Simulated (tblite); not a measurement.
# C4HCl3O2: the cost of one run

The runs use tblite 0.8.0 and PySCF 2.14.0, with density-fitted response routines of our own; the level of theory stands in each step. All values are computed, except where a source is named. Atoms count from 0, in the outputs and in this text.

### Step 1. The molecule as given

10 atoms, charge 0, multiplicity 1; geometry from: force field or distance geometry start.

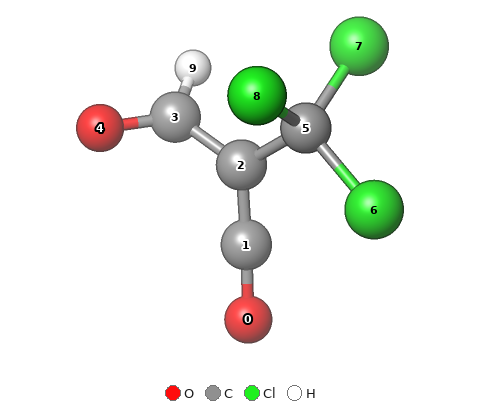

As it starts; oxygen red, carbon grey, chlorine green, hydrogen white, atoms numbered.

### Step 2. Relaxing the molecule with GFN2-xTB

What the job is given:

```
{"job": {"kind": "relax", "xc": "GFN2-xTB", "basis": "xTB"}, "charge": 0, "multiplicity": 1}
O      0.342900     2.741000    -0.579600
C      0.268100     1.519700    -0.345000
C      0.212000     0.220900    -0.054100
C      1.444100    -0.483500     0.200200
O      2.181300    -0.258500     1.209100
C     -1.128400    -0.459800    -0.025800
Cl    -2.333700     0.795300    -0.408000
Cl    -1.236600    -1.801400    -1.153700
Cl    -1.454300    -0.997600     1.651400
H      1.713500    -1.271600    -0.516700
```

Started as:

```sh
$ OMP_NUM_THREADS=1 python probes_run.py task.json out
```

This one command runs all jobs of the session in turn.

**Question.** How long does this first job take on 1 thread of Intel Xeon at 2.70GHz, shared host?

About 1.2 s.
